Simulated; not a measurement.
**Geometry relaxation, with input and output: SiPH$_{5}$O$_{2}$**

SiPH$_{5}$O$_{2}$, computed with HF/6-31G*, RHF.

The geometry comes from this level: PBE0-D4/def2-TZVP. Figures and captions count atoms from 1; the log counts them from 0 in places.

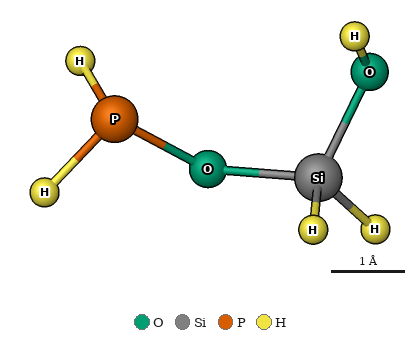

*The input geometry (ball-and-stick view, seen at a tilt).*

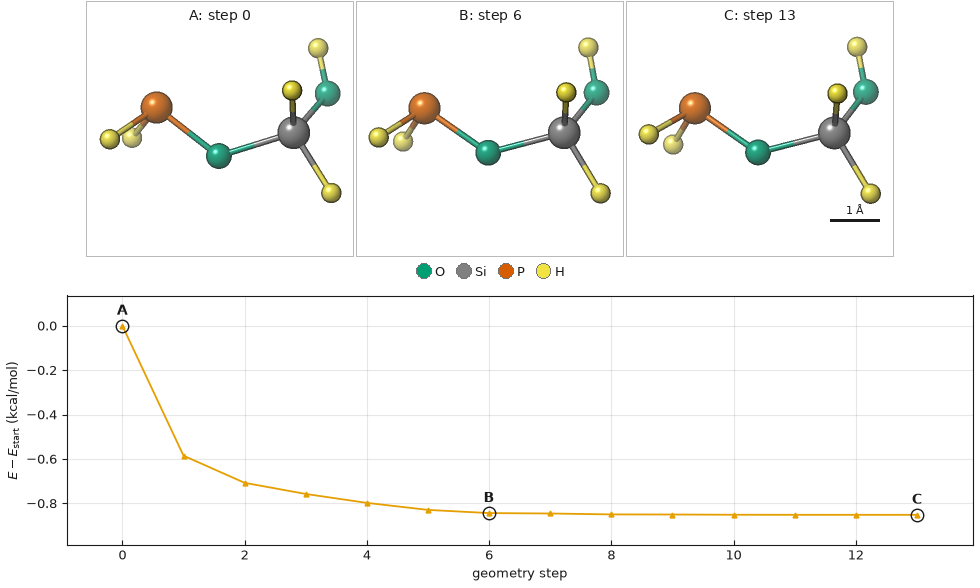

*Frames of the relaxation (ball-and-stick view, seen at a tilt) above the curves, on which the letters mark them (the first geometry is step 0 here and step 1 in the log).*

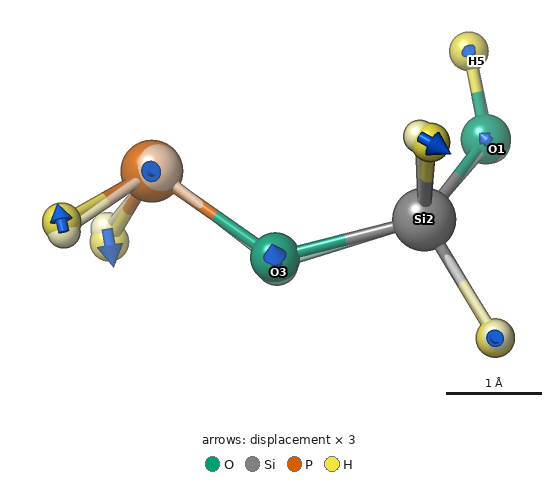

*Start (faint) and end (solid) with the displacements as blue arrows, magnified 3 times (ball-and-stick view, seen at a tilt). The two geometries are laid on each other by the best rigid fit.*

After 13 geometry steps the energy has fallen by 0.85 kcal/mol. Largest force component: 1.1 eV/Å at the start, 0.0012 eV/Å at the end. H9 moves most after the best rigid fit: 0.14 Å. Largest moves by element: H 0.14 Å, O 0.11 Å, P 0.09 Å, Si 0.02 Å. Among the contacts that change: P4–H8 1.424 → 1.402 Å, Si2–H7 1.473 → 1.461 Å, Si2–H6 1.486 → 1.474 Å, O1–H5 0.958 → 0.946 Å. Among the angles that change: Si2–O3–P4 125.8° → 131.7°, H8–P4–H9 92.2° → 94.3°. (Atoms are counted from 1 in the order of the input.)

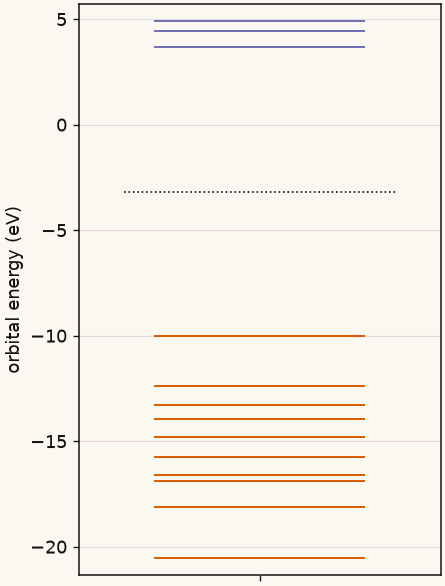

*Orbital energies near the frontier; the dotted line parts filled from empty levels, and levels within 0.02 eV of each other stand side by side.*

Highest filled −10.01 eV, lowest empty 3.65 eV, 13.66 eV apart.

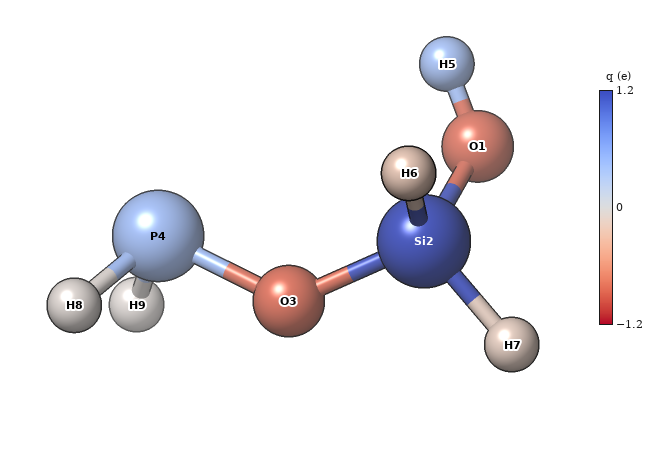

*Mulliken charges, as the colour of each atom (ball-and-stick view, seen at a tilt; atoms are numbered from 1 in the order of the input; Mulliken charges depend strongly on the basis).*

By element: O −0.86 to −0.85, Si +1.19, P +0.50 and H −0.19 to +0.47 e.

The input and output of the run follow.

Input file:
```yaml
crystal:
  periodic: [false, false, false]
  atoms:
    - symbol: O
      position_ang: [-0.307900, 1.144300, -1.642900]
    - symbol: Si
      position_ang: [0.817700, 0.562000, -0.606400]
    - symbol: O
      position_ang: [0.302400, -0.778100, 0.201800]
    - symbol: P
      position_ang: [-0.942200, -0.834900, 1.277600]
    - symbol: H
      position_ang: [-0.998700, 1.706900, -1.290600]
    - symbol: H
      position_ang: [1.170600, 1.605300, 0.391300]
    - symbol: H
      position_ang: [1.964500, 0.123500, -1.421100]
    - symbol: H
      position_ang: [-0.305900, -1.590900, 2.302600]
    - symbol: H
      position_ang: [-1.612000, -1.984300, 0.770600]
basis:
  gaussian:
    orbitals: "6-31G*"
relax:
  f_tol: 0.002
output: {orbitals: {seedname: orbitals}}
hamiltonian:
  xc: hf
```

Run as:
```bash
dft run in.yaml --threads 1 --pin off --max-ram 3480MiB --events-out events.jsonl --progress --plain --runs-dir runs
```

Output:
```
The last accepted step is kept in runs//last_step.txt (removed where the run ends without a failure and the disk answers)
Functional definition: HF
  name "HF"
  exchange = exact_x
  correlation = 0
790 factors; integrals over basis functions are off by at most 5.1e-4 eV
mean field evaluation 1: about -21285.2075 eV, gradient 4.2e1 eV
mean field evaluation 2: about -21285.2871 eV, gradient 4.2e1 eV
mean field evaluation 4: about -21288.8056 eV, gradient 3.0e0 eV
mean field evaluation 8: about -21288.8417 eV, gradient 2.8e-1 eV
mean field -21288.84196865 eV, -782.3505122525 hartree, gradient 1.6e-5 eV, S^2 0.000000; 0 other end points of the search recorded, 0 dependent functions left out
the calculation of the forces begins
reference -21288.84196865 eV, -782.3505122525 hartree; 25, 25 occupied and 53, 53 virtual orbitals, 790 factors
relax step   1: F+E_penalty+E_count = -21288.84196865 eV  Δ(F+E_penalty+E_count) = +0.000e0 eV  max|allowed force component| = 1.091e0 eV/Å  Δτ_max = 0.0000 Å  (35 SCF iters, accepted)
these checks for a lower state are left out or cut short: starts, cluster_reference, orbital_swaps, neighbouring_geometries, increment
790 factors; integrals over basis functions are off by at most 5.1e-4 eV
mean field evaluation 16: about -21288.8670 eV, gradient 3.6e-1 eV
mean field -21288.86735097 eV, -782.3514450356 hartree, gradient 1.4e-5 eV, S^2 0.000000; 0 other end points of the search recorded, 0 dependent functions left out
[... from here on the field's lines of each further geometry are left out, up to the last ...]
relax step   2: F+E_penalty+E_count = -21288.86735097 eV  Δ(F+E_penalty+E_count) = -2.538e-2 eV  max|allowed force component| = 1.993e-1 eV/Å  Δτ_max = 0.0300 Å  (32 SCF iters, accepted)
relax step   3: F+E_penalty+E_count = -21288.87265032 eV  Δ(F+E_penalty+E_count) = -5.299e-3 eV  max|allowed force component| = 1.131e-1 eV/Å  Δτ_max = 0.0191 Å  (25 SCF iters, accepted)
relax step   4: F+E_penalty+E_count = -21288.87482558 eV  Δ(F+E_penalty+E_count) = -2.175e-3 eV  max|allowed force component| = 1.109e-1 eV/Å  Δτ_max = 0.0247 Å  (33 SCF iters, accepted)
relax step   5: F+E_penalty+E_count = -21288.87656870 eV  Δ(F+E_penalty+E_count) = -1.743e-3 eV  max|allowed force component| = 7.064e-2 eV/Å  Δτ_max = 0.0179 Å  (26 SCF iters, accepted)
relax step   6: F+E_penalty+E_count = -21288.87793851 eV  Δ(F+E_penalty+E_count) = -1.370e-3 eV  max|allowed force component| = 6.448e-2 eV/Å  Δτ_max = 0.0261 Å  (32 SCF iters, accepted)
relax step   7: F+E_penalty+E_count = -21288.87856330 eV  Δ(F+E_penalty+E_count) = -6.248e-4 eV  max|allowed force component| = 1.674e-2 eV/Å  Δτ_max = 0.0290 Å  (32 SCF iters, accepted)
relax step   8: F+E_penalty+E_count = -21288.87864336 eV  Δ(F+E_penalty+E_count) = -8.006e-5 eV  max|allowed force component| = 5.551e-2 eV/Å  Δτ_max = 0.0285 Å  (32 SCF iters, accepted)
relax step   9: F+E_penalty+E_count = -21288.87882067 eV  Δ(F+E_penalty+E_count) = -1.773e-4 eV  max|allowed force component| = 2.514e-2 eV/Å  Δτ_max = 0.0206 Å  (33 SCF iters, accepted)
relax step  10: F+E_penalty+E_count = -21288.87884223 eV  Δ(F+E_penalty+E_count) = -2.157e-5 eV  max|allowed force component| = 2.156e-2 eV/Å  Δτ_max = 0.0031 Å  (24 SCF iters, accepted)
relax step  11: F+E_penalty+E_count = -21288.87888926 eV  Δ(F+E_penalty+E_count) = -4.703e-5 eV  max|allowed force component| = 8.019e-3 eV/Å  Δτ_max = 0.0097 Å  (25 SCF iters, accepted)
relax step  12: F+E_penalty+E_count = -21288.87890007 eV  Δ(F+E_penalty+E_count) = -1.082e-5 eV  max|allowed force component| = 2.587e-3 eV/Å  Δτ_max = 0.0042 Å  (24 SCF iters, accepted)
relax step  13: F+E_penalty+E_count = -21288.87890188 eV  Δ(F+E_penalty+E_count) = -1.807e-6 eV  max|allowed force component| = 9.216e-4 eV/Å  Δτ_max = 0.0024 Å  (24 SCF iters, accepted)
the calculation of the forces begins
reference -21288.87890270 eV, -782.3518695540 hartree; 25, 25 occupied and 53, 53 virtual orbitals, 790 factors
relax step  14: F+E_penalty+E_count = -21288.87890270 eV  Δ(F+E_penalty+E_count) = -8.224e-7 eV  max|allowed force component| = 1.238e-3 eV/Å  Δτ_max = 0.0033 Å  (24 SCF iters, accepted)
790 factors; integrals over basis functions are off by at most 5.2e-4 eV
mean field -21288.87890270 eV, -782.3518695540 hartree, gradient 2.2e-5 eV, S^2 0.000000; 1 other end points of the search recorded, 0 dependent functions left out
the calculation of the forces begins
reference -21288.87890270 eV, -782.3518695540 hartree; 25, 25 occupied and 53, 53 virtual orbitals, 790 factors
Total energy: -21288.87890270 eV, -782.3518695540 hartree
Atom 0 at    -0.333611     1.152446    -1.599214 Å, force    -0.000057     0.000204    -0.000390 eV/Å
Atom 1 at     0.834398     0.569348    -0.608966 Å, force     0.000268    -0.000492     0.000666 eV/Å
Atom 2 at     0.305844    -0.707316     0.279418 Å, force     0.000700     0.000290    -0.000511 eV/Å
Atom 3 at    -1.003956    -0.893122     1.251774 Å, force    -0.001238    -0.000618     0.000765 eV/Å
Atom 4 at    -0.999368     1.726010    -1.247685 Å, force    -0.000014    -0.000097     0.000090 eV/Å
Atom 5 at     1.273698     1.632864     0.312327 Å, force     0.000187    -0.000162    -0.000493 eV/Å
Atom 6 at     1.925608     0.085815    -1.451747 Å, force    -0.000108     0.000443     0.000133 eV/Å
Atom 7 at    -0.388498    -1.535243     2.335443 Å, force     0.000065     0.000125    -0.000531 eV/Å
Atom 8 at    -1.525614    -2.077003     0.711550 Å, force     0.000198     0.000306     0.000269 eV/Å
Dipole moment:    -0.168659     0.127712     0.264257 e Å
```

Trajectory as extended XYZ (Å, eV, eV/Å), 14 frames, from step=1 to step=14:
```
9
Properties=species:S:1:pos:R:3:forces:R:3 step=1 energy=-21288.84197
O    -0.3079    1.1443   -1.6429   -0.5375   0.4373   0.3401
Si    0.8177    0.5620   -0.6064    0.4840  -0.1540  -0.1474
O     0.3024   -0.7781    0.2018   -0.1493   0.3059   0.0674
P    -0.9422   -0.8349    1.2776    0.0993  -1.0908   0.1699
H    -0.9987    1.7069   -1.2906    0.4298  -0.3616  -0.2894
H     1.1706    1.6053    0.3913   -0.0633  -0.1645  -0.1864
H     1.9645    0.1235   -1.4211   -0.1568   0.1541   0.1736
H    -0.3059   -1.5909    2.3026   -0.2165   0.3869  -0.2577
H    -1.6120   -1.9843    0.7706    0.1104   0.4865   0.1300
9
Properties=species:S:1:pos:R:3:forces:R:3 step=2 energy=-21288.86735
O    -0.3157    1.1444   -1.6340   -0.1044   0.0592   0.0892
Si    0.8224    0.5549   -0.6136    0.1499  -0.0507  -0.0037
O     0.3063   -0.7805    0.2026   -0.1119   0.1037   0.0508
P    -0.9391   -0.8636    1.2767   -0.0075  -0.1097   0.0247
H    -0.9966    1.7018   -1.2791    0.0707  -0.0673  -0.0795
H     1.1719    1.5939    0.3743   -0.0011  -0.0234  -0.0238
H     1.9737    0.1437   -1.4179   -0.0542   0.0106   0.0181
H    -0.3041   -1.5665    2.3200   -0.1080   0.0003  -0.1993
H    -1.6304   -1.9742    0.7539    0.1665   0.0774   0.1235
9
Properties=species:S:1:pos:R:3:forces:R:3 step=3 energy=-21288.87265
O    -0.3161    1.1444   -1.6325    0.0093  -0.0210   0.0275
Si    0.8243    0.5563   -0.6134    0.0501  -0.0555   0.0079
O     0.3028   -0.7733    0.2080   -0.0767   0.1131   0.0229
P    -0.9445   -0.8610    1.2785    0.0151  -0.0206  -0.0152
H    -0.9942    1.7029   -1.2809   -0.0297   0.0163  -0.0222
H     1.1769    1.5960    0.3694    0.0152   0.0108   0.0047
H     1.9704    0.1419   -1.4183   -0.0057  -0.0132  -0.0118
H    -0.3154   -1.5749    2.3070    0.0121  -0.0119  -0.0003
H    -1.6157   -1.9784    0.7652    0.0104  -0.0181  -0.0133
9
Properties=species:S:1:pos:R:3:forces:R:3 step=4 energy=-21288.87483
O    -0.3193    1.1378   -1.6233    0.0201   0.0414  -0.0115
Si    0.8281    0.5618   -0.6059    0.0103   0.0025  -0.1109
O     0.2953   -0.7530    0.2198    0.0196  -0.0109   0.0573
P    -0.9543   -0.8634    1.2779   -0.0391  -0.0264   0.0566
H    -0.9990    1.7010   -1.2832   -0.0244   0.0177  -0.0017
H     1.1981    1.6071    0.3644    0.0153   0.0124  -0.0028
H     1.9589    0.1257   -1.4202    0.0269   0.0103   0.0001
H    -0.3175   -1.5759    2.3027   -0.0102  -0.0127   0.0187
H    -1.6019   -1.9872    0.7507   -0.0185  -0.0343  -0.0058
9
Properties=species:S:1:pos:R:3:forces:R:3 step=5 energy=-21288.87657
O    -0.3200    1.1415   -1.6244    0.0261   0.0256  -0.0043
Si    0.8276    0.5640   -0.6071   -0.0053   0.0076  -0.0706
O     0.2915   -0.7445    0.2288    0.0276   0.0086   0.0383
P    -0.9607   -0.8705    1.2828   -0.0368  -0.0252   0.0316
H    -0.9983    1.7096   -1.2888   -0.0062   0.0054   0.0046
H     1.2107    1.6141    0.3537   -0.0056   0.0021   0.0031
H     1.9579    0.1233   -1.4204    0.0032  -0.0084  -0.0045
H    -0.3236   -1.5838    2.3070    0.0082  -0.0016   0.0163
H    -1.5967   -1.9999    0.7512   -0.0113  -0.0141  -0.0145
9
Properties=species:S:1:pos:R:3:forces:R:3 step=6 energy=-21288.87794
O    -0.3189    1.1494   -1.6256    0.0214   0.0010  -0.0172
Si    0.8278    0.5688   -0.6088   -0.0645  -0.0156   0.0184
O     0.2873   -0.7267    0.2474    0.0149   0.0220   0.0104
P    -0.9718   -0.8835    1.2908   -0.0070  -0.0051  -0.0213
H    -0.9937    1.7260   -1.2973    0.0147  -0.0070   0.0173
H     1.2230    1.6265    0.3396    0.0059  -0.0089  -0.0077
H     1.9497    0.1086   -1.4243   -0.0103  -0.0010   0.0043
H    -0.3305   -1.5938    2.3150    0.0141   0.0030   0.0036
H    -1.5844   -2.0214    0.7461    0.0108   0.0115  -0.0077
9
Properties=species:S:1:pos:R:3:forces:R:3 step=7 energy=-21288.87856
O    -0.3244    1.1485   -1.6177   -0.0043  -0.0061  -0.0128
Si    0.8284    0.5695   -0.6081    0.0167  -0.0077   0.0078
O     0.2972   -0.7171    0.2645    0.0003   0.0056  -0.0041
P    -0.9810   -0.8858    1.2809   -0.0096  -0.0077   0.0081
H    -0.9959    1.7241   -1.2813   -0.0032   0.0057   0.0091
H     1.2401    1.6318    0.3271    0.0009   0.0038  -0.0002
H     1.9391    0.0983   -1.4320   -0.0013   0.0019  -0.0026
H    -0.3496   -1.5816    2.3216   -0.0003   0.0058  -0.0038
H    -1.5655   -2.0339    0.7280    0.0007  -0.0014  -0.0015
9
Properties=species:S:1:pos:R:3:forces:R:3 step=8 energy=-21288.87864
O    -0.3291    1.1482   -1.6115   -0.0159   0.0338   0.0555
Si    0.8310    0.5681   -0.6082   -0.0305   0.0097  -0.0230
O     0.2989   -0.7148    0.2692   -0.0015   0.0139  -0.0104
P    -0.9936   -0.8896    1.2672    0.0223  -0.0038  -0.0019
H    -0.9923    1.7295   -1.2650    0.0360  -0.0361  -0.0280
H     1.2514    1.6323    0.3224   -0.0014  -0.0123  -0.0124
H     1.9339    0.0939   -1.4411    0.0023  -0.0022   0.0092
H    -0.3629   -1.5572    2.3261   -0.0138  -0.0026   0.0146
H    -1.5489   -2.0567    0.7239    0.0023  -0.0004  -0.0038
9
Properties=species:S:1:pos:R:3:forces:R:3 step=9 energy=-21288.87882
O    -0.3334    1.1481   -1.6047   -0.0100   0.0131   0.0197
Si    0.8324    0.5694   -0.6086    0.0067   0.0247  -0.0157
O     0.3041   -0.7058    0.2800   -0.0064  -0.0251   0.0203
P    -0.9984   -0.8925    1.2621   -0.0046  -0.0041  -0.0055
H    -0.9949    1.7288   -1.2558    0.0111  -0.0125  -0.0137
H     1.2647    1.6373    0.3116    0.0000  -0.0063  -0.0052
H     1.9279    0.0861   -1.4460   -0.0008   0.0023   0.0019
H    -0.3787   -1.5523    2.3331   -0.0024   0.0010  -0.0129
H    -1.5352   -2.0653    0.7112    0.0064   0.0069   0.0111
9
Properties=species:S:1:pos:R:3:forces:R:3 step=10 energy=-21288.87884
O    -0.3333    1.1490   -1.6041   -0.0003  -0.0011   0.0039
Si    0.8322    0.5698   -0.6086    0.0140   0.0111  -0.0070
O     0.3041   -0.7053    0.2809   -0.0074  -0.0124   0.0070
P    -0.9997   -0.8920    1.2612    0.0060  -0.0216   0.0037
H    -0.9954    1.7289   -1.2560   -0.0044   0.0022  -0.0032
H     1.2664    1.6370    0.3109   -0.0004   0.0001   0.0003
H     1.9275    0.0857   -1.4459   -0.0015   0.0013  -0.0016
H    -0.3800   -1.5524    2.3317   -0.0024   0.0120   0.0002
H    -1.5333   -2.0671    0.7128   -0.0036   0.0084  -0.0034
9
Properties=species:S:1:pos:R:3:forces:R:3 step=11 energy=-21288.87889
O    -0.3327    1.1510   -1.6010   -0.0065   0.0059  -0.0023
Si    0.8341    0.5698   -0.6084   -0.0032   0.0011   0.0045
O     0.3051   -0.7069    0.2796    0.0063   0.0009  -0.0033
P    -1.0012   -0.8921    1.2565   -0.0031   0.0031   0.0011
H    -1.0001    1.7247   -1.2526    0.0080  -0.0052   0.0005
H     1.2711    1.6343    0.3131   -0.0009  -0.0022  -0.0024
H     1.9269    0.0866   -1.4492    0.0009   0.0005  -0.0005
H    -0.3837   -1.5435    2.3332    0.0003  -0.0008   0.0032
H    -1.5309   -2.0701    0.7117   -0.0017  -0.0032  -0.0009
9
Properties=species:S:1:pos:R:3:forces:R:3 step=12 energy=-21288.87890
O    -0.3333    1.1514   -1.6005    0.0007  -0.0001   0.0001
Si    0.8341    0.5694   -0.6088   -0.0011   0.0009  -0.0012
O     0.3057   -0.7076    0.2791   -0.0025  -0.0019   0.0026
P    -1.0021   -0.8923    1.2545    0.0015  -0.0009  -0.0013
H    -0.9992    1.7254   -1.2501   -0.0001   0.0002   0.0003
H     1.2713    1.6335    0.3128    0.0006   0.0007   0.0002
H     1.9267    0.0867   -1.4502    0.0006   0.0001  -0.0005
H    -0.3856   -1.5400    2.3342    0.0001   0.0008   0.0002
H    -1.5291   -2.0728    0.7120    0.0001   0.0003  -0.0003
9
Properties=species:S:1:pos:R:3:forces:R:3 step=13 energy=-21288.87890
O    -0.3334    1.1519   -1.6000   -0.0003   0.0001  -0.0001
Si    0.8342    0.5693   -0.6088    0.0005   0.0003  -0.0003
O     0.3056   -0.7076    0.2791    0.0009   0.0006  -0.0009
P    -1.0029   -0.8927    1.2533   -0.0009  -0.0007   0.0008
H    -0.9991    1.7259   -1.2492   -0.0001   0.0000   0.0001
H     1.2722    1.6332    0.3126    0.0000  -0.0004   0.0000
H     1.9262    0.0864   -1.4508   -0.0001  -0.0001   0.0002
H    -0.3867   -1.5379    2.3347   -0.0002   0.0002   0.0002
H    -1.5277   -2.0747    0.7119    0.0001   0.0001   0.0000
9
Properties=species:S:1:pos:R:3:forces:R:3 step=14 energy=-21288.87890
O    -0.3336    1.1524   -1.5992   -0.0001   0.0002  -0.0004
Si    0.8344    0.5693   -0.6090    0.0003  -0.0005   0.0007
O     0.3058   -0.7073    0.2794    0.0007   0.0003  -0.0005
P    -1.0040   -0.8931    1.2518   -0.0012  -0.0006   0.0008
H    -0.9994    1.7260   -1.2477    0.0000  -0.0001   0.0001
H     1.2737    1.6329    0.3123    0.0002  -0.0002  -0.0005
H     1.9256    0.0858   -1.4517   -0.0001   0.0004   0.0001
H    -0.3885   -1.5352    2.3354    0.0001   0.0001  -0.0005
H    -1.5256   -2.0770    0.7116    0.0002   0.0003   0.0003
```

Summary:

| quantity | value |
| --- | --- |
| outcome | converged |
| total energy | −782.351870 hartree |
| basis functions | 78 |
| largest force | 0.002 eV/Å |
| SCF solution under orbital rotations | stable |
| HOMO | −10.01 eV |
| LUMO | 3.65 eV |
| dipole moment | 1.63 D |
| hardware | 1 thread of AMD EPYC (Zen 5), 16 GiB of memory available, shared host |
| wall time | 12 s |
| peak memory | 0.15 GiB |
